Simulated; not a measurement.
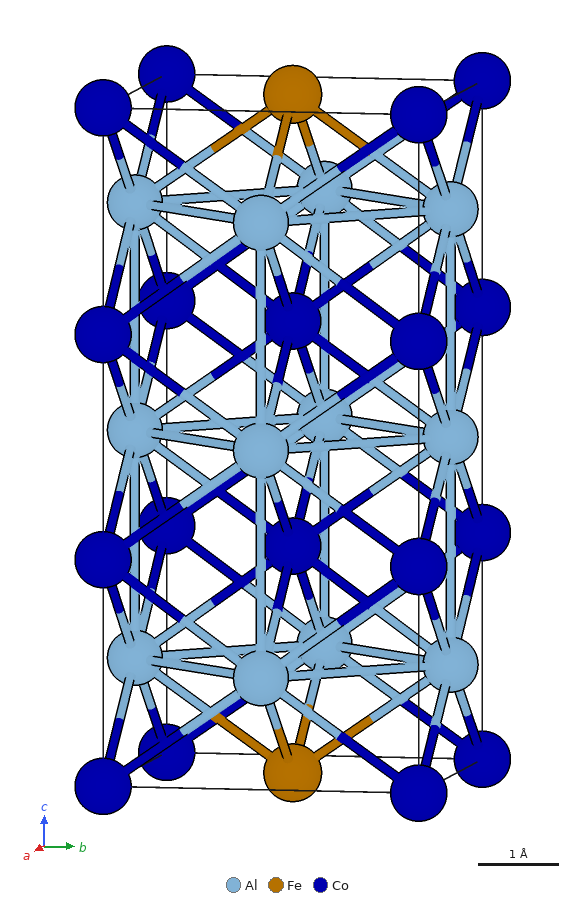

Shown here is a ball-and-stick view of the crystal, taken slightly off an axis. The wireframe shows the conventional unit cell.

Al$_{6}$FeCo$_{5}$, space group P4/mmm (No. 123), a = 4.037 Å, b = 4.037 Å, c = 8.554 Å, α = 90.00°, β = 90.00°, γ = 90.00°. The cell started as a structure type filled with these elements by a generator (whether the compound takes this form wasn't checked). Earlier steps of the study, as a rule a relaxation of our own, may have changed the cell and positions, so they can lie some per cent off the listed ones. A calculation with the program used it as input.

This one geometry was computed with an electronic-structure code (DFT, plane waves, PAW) at three levels of theory: r2SCAN, PBE and LDA.

> Which level gives the highest pressure at this volume, and what does that say about its equilibrium volume?

Highest: PBE (0.0 GPa), which points to the largest equilibrium volume. Lowest, with the smallest volume: LDA (-11.3 GPa). Levels within 0.5 GPa of each other can't be told apart.

> How does the band gap change with the level of theory?

All levels give a metal.

> Collect the results in a table.

| level | cutoff (eV) | k-mesh of the run's cell | gap (eV) | pressure (GPa) |
| --- | --- | --- | --- | --- |
| r2SCAN | 500 | 10×10×6 | metal | -5.6 |
| PBE | 420 | 10×10×6 | metal | 0.0 |
| LDA | 420 | 10×10×6 | metal | -11.3 |

Gaps are taken on the k-mesh, the band path or extra points of each run.

Wall time of the runs with 12 atoms in the input: PBE single point, 36 s; LDA single point, 37 s; r2SCAN single point, 68 s. They ran on 4 threads of Intel Xeon Platinum 8375C (Ice Lake). Launch command: `dft run input.yaml --threads 4 --pin off --max-ram 8192MiB --backend cpu --events-out ev --progress --plain --runs-dir out`. Each time covers all that its run computed. The hosts were shared, so the times are rough. The program was a development build.
